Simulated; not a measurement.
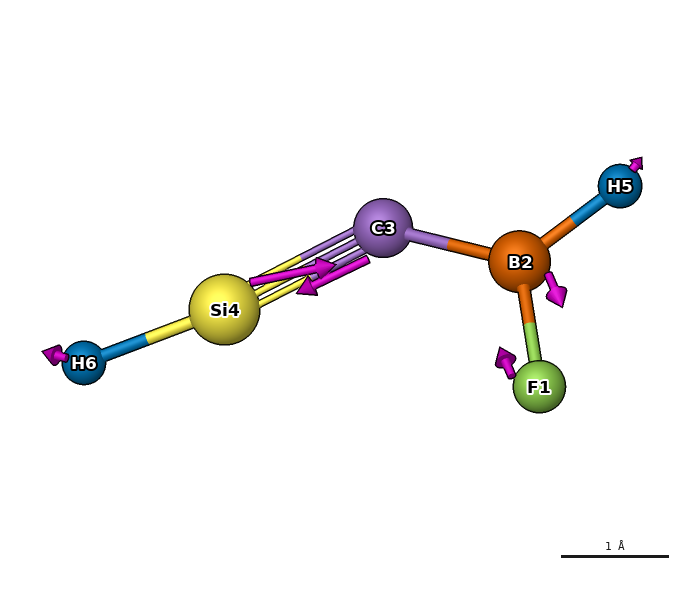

Arrows show the forces on the atoms, 0.3 Å of arrow for 1 eV/Å; forces under a tenth of the largest aren't drawn. Level of theory: r2SCAN-D4/def2-TZVPP.

Question: On which atom is the force largest, and how large is it?

Answer: On Si4: 2.88 eV/Å.

Question: Which bond do the forces act along most?

Answer: C3–Si4, now 1.683 Å: the forces pull its atoms together, so a first step downhill shortens it.

List the force components in the frame of the picture (x right, y up, z towards the viewer), in eV/Å.

```tsv
atom	Fx	Fy	Fz
F1	−0.39	0.94	−0.69
B2	0.45	−1.06	0.82
C3	−2.28	−1.10	−0.41
Si4	2.70	0.56	0.85
H5	0.32	0.43	−0.11
H6	−0.81	0.22	−0.47
```

The r2SCAN-D4/def2-TZVPP run behind this (6 atoms in its input) took 2.1 s of wall time on 4 threads (processor not recorded). The program was a development build.
